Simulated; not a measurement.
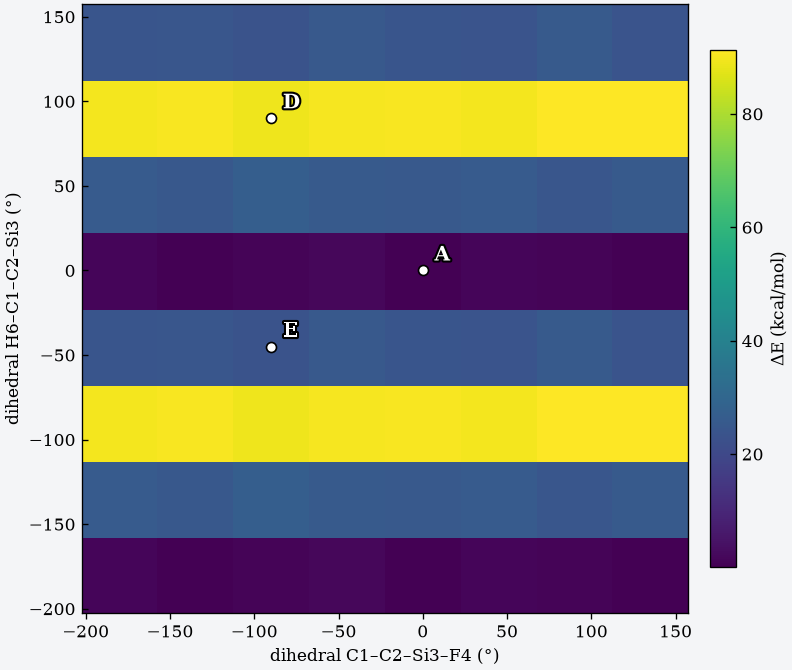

C2H4F2Si, SMILES C=C[SiH](F)F. First axis: dihedral C1–C2–Si3–F4. Second axis: dihedral H6–C1–C2–Si3. Nothing is relaxed (all other coordinates rigid). The grid has 8 × 8 points. Points are written as (first, second). Energies: kcal/mol, counted from the relaxed molecule at the same level. Energies and slopes of some neighbouring points disagree (a jump in structure or state, or too coarse a mesh). The dihedral twists a double bond; near 90° a spin-restricted reference is unreliable. The calculation used RKS r2SCAN0-D4/def2-TZVP.

The picture shows one coloured cell a grid point, lettered points.

**Is A the lowest point of the computed grid?**

Yes. A, at (0°, 0°), has the lowest energy of the grid.

**Rank the lettered points by energy, lowest first.**

A (0.03 kcal/mol), E (23 kcal/mol), D (89 kcal/mol).

Run time: the run behind this (9 atoms in its input) took 11 min of wall time on one thread of Intel Xeon at 2.6 GHz (Ice Lake). The host was shared, so the time is rough. The program was a development build.
